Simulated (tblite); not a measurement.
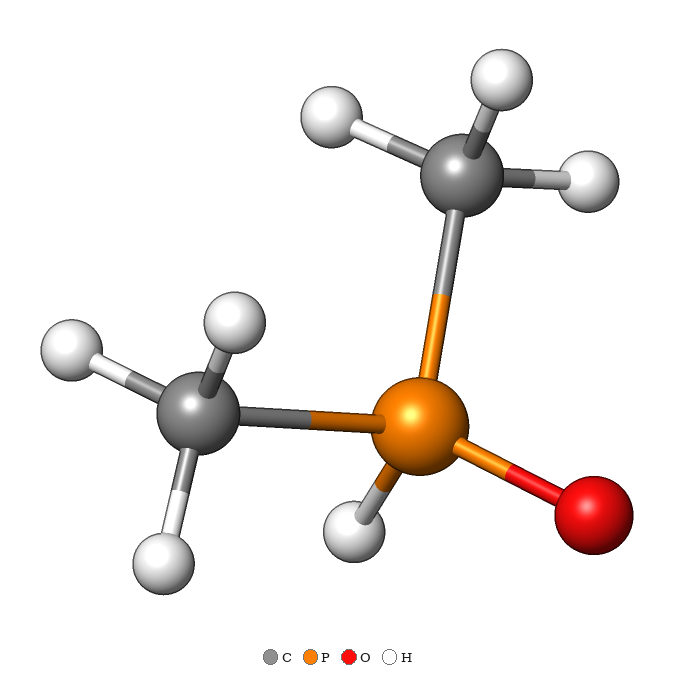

Simulated data, not a measurement (program: tblite).

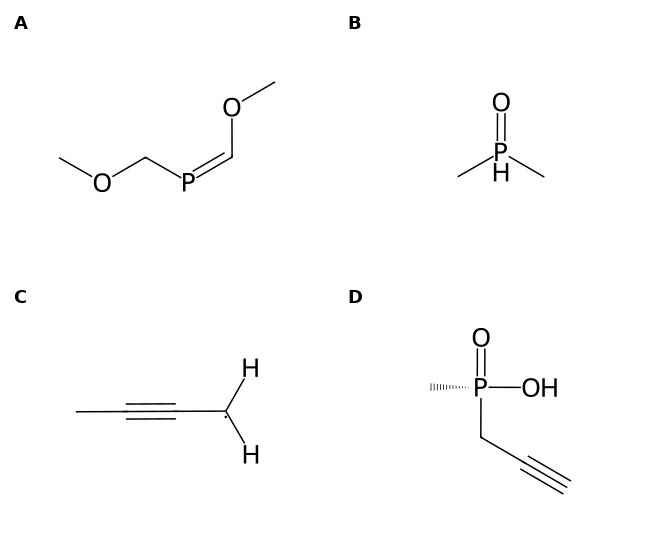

**Which structural formula matches the 3D model?**

B, `C[PH](C)=O`.

Run times: 4 timed runs behind this (inputs of 9 to 16 atoms) took 0.1 to 0.48 s of wall time each, on one thread of Arm Neoverse N1 or Arm Neoverse V1. The hosts were shared, so the times are rough.
